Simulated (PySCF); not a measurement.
## NMR shielding calculation of C2HNS

C2HNS, computed with GIAO HSE06/def2-SVP NMR shielding, non-relativistic, gas phase (PySCF 2.14.0).

The geometry comes from this level: GFN2-xTB. It belongs to a series of runs on one base structure; here: HSE06/def2-SVP; grid level 3; guess atom. Figures and captions count atoms from 1; the log counts them from 0 in places.

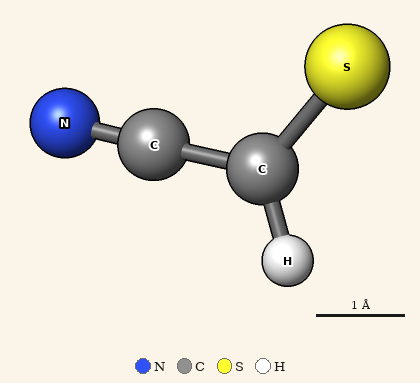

Fig. 1: The structure as given in the input (ball-and-stick view, seen at a tilt).

Results in brief:

| quantity | value |
| --- | --- |
| outcome | converged |
| total energy | −529.206871 hartree |
| HOMO | −7.12 eV |
| LUMO | −4.21 eV |
| dipole moment | 2.47 D |
| isotropic shielding, N | −39.0 ppm |
| isotropic shielding, C | −25.9 to 86.1 ppm |
| isotropic shielding, S | −1008.2 ppm |
| isotropic shielding, H | 21.0 ppm |
| hardware | 1 CPU thread, shared host |
| wall time | 8 s |
| peak memory | 0.35 GiB |

Settings chosen away from the usual ones: HSE06/def2-SVP; grid level 3; guess atom.

Input file:
```
{"job": {"kind": "nmr", "xc": "HSE06", "basis": "def2-SVP", "pop": true, "grid": 3, "scf": {"guess": "atom"}}, "charge": 0, "multiplicity": 1}
N      2.015957    -0.091008     0.241466
C      0.881480     0.015381     0.101155
C     -0.505683     0.123212    -0.070372
S     -1.480383    -1.174604    -0.115060
H     -0.902749     1.129871    -0.174375
```

The first line tells a small driver script what to run in PySCF; the rest is the geometry in Å.

Run as:
```bash
OMP_NUM_THREADS=1 python <driver script> task.json out
```

The program's output:
```
final grid: 70832 points
cycle   1  E = -529.0209062608  dE =  1.014e+00  |g| = 7.940e-01  |ddm| = 3.124e+00
cycle   2  E = -528.4554358427  dE =  5.655e-01  |g| = 1.468e+00  |ddm| = 2.520e+00
cycle   3  E = -529.1810851733  dE = -7.256e-01  |g| = 3.121e-01  |ddm| = 2.041e+00
cycle   4  E = -529.1934959972  dE = -1.241e-02  |g| = 2.227e-01  |ddm| = 3.878e-01
cycle   5  E = -529.2052009710  dE = -1.170e-02  |g| = 7.041e-02  |ddm| = 3.422e-01
cycle   6  E = -529.2068531413  dE = -1.652e-03  |g| = 7.444e-03  |ddm| = 1.144e-01
cycle   7  E = -529.2068696517  dE = -1.651e-05  |g| = 2.399e-03  |ddm| = 1.015e-02
cycle   8  E = -529.2068711146  dE = -1.463e-06  |g| = 5.369e-04  |ddm| = 2.696e-03
cycle   9  E = -529.2068711992  dE = -8.455e-08  |g| = 1.075e-04  |ddm| = 8.266e-04
cycle  10  E = -529.2068712023  dE = -3.132e-09  |g| = 1.935e-05  |ddm| = 1.747e-04
cycle  11  E = -529.2068712024  dE = -1.011e-10  |g| = 2.971e-06  |ddm| = 3.225e-05
converged SCF energy = -529.2068712024

GIAO shielding tensors (ppm)
atom      isotropic    diamagn.    paramagn.     s11        s22        s33       span
  0 N      -39.016     325.882    -364.898   -168.496   -138.944    190.392    358.887
  1 C       86.092     270.697    -184.604    -20.805     -9.314    288.396    309.201
  2 C      -25.902     254.690    -280.592   -192.619    -53.777    168.690    361.309
  3 S    -1008.195    1054.577   -2062.772  -3320.879   -568.808    865.101   4185.980
  4 H       20.973      29.329      -8.356     17.955     20.624     24.339      6.385
```

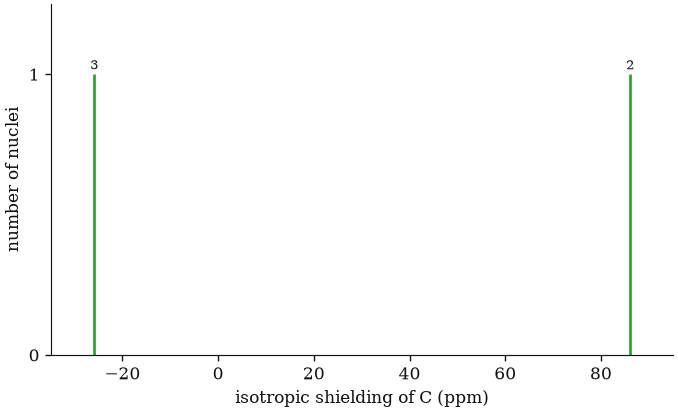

Fig. 2: Isotropic shieldings of the carbon nuclei in this fixed geometry, labelled by atom number; shielding grows to the right, so chemical shift grows to the left. The least shielded is C3 (−25.9 ppm), the most shielded C2 (86.1 ppm).

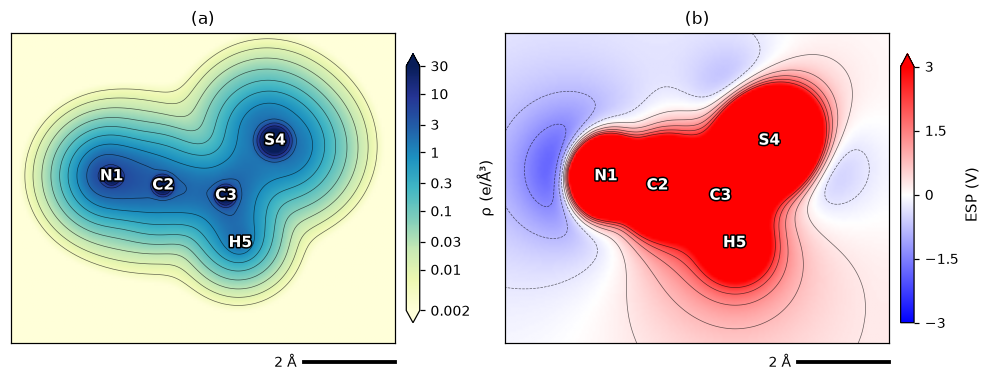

Fig. 3: (a) electron density; (b) electrostatic potential on the molecular plane. Atoms in the plane: N, C, S and H. C–N (1.15 Å): ρ is about 3.6 e/Å³ halfway. C–C (1.40 Å): ρ is about 2 e/Å³ halfway. C–S (1.62 Å): ρ is about 1.6 e/Å³ halfway. C–H (1.09 Å): ρ is about 2 e/Å³ halfway.

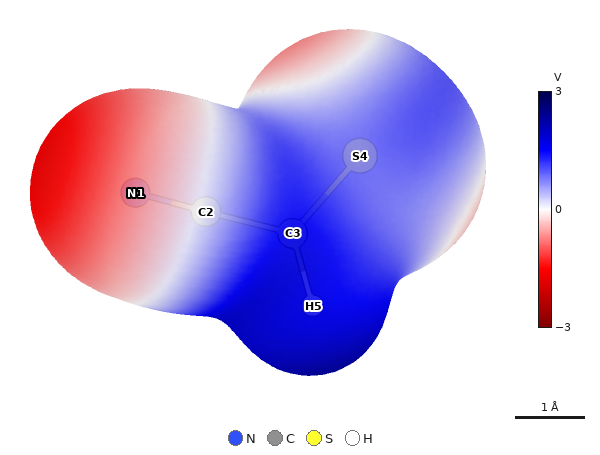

Fig. 4: The molecular electrostatic potential painted on the density surface at 0.004 e/bohr³, seen at a tilt; red is negative and blue positive. A positive charge is drawn to the negative regions and a negative charge to the positive ones.

Hardware: one thread of Arm Neoverse V1. The machine was shared with other jobs.
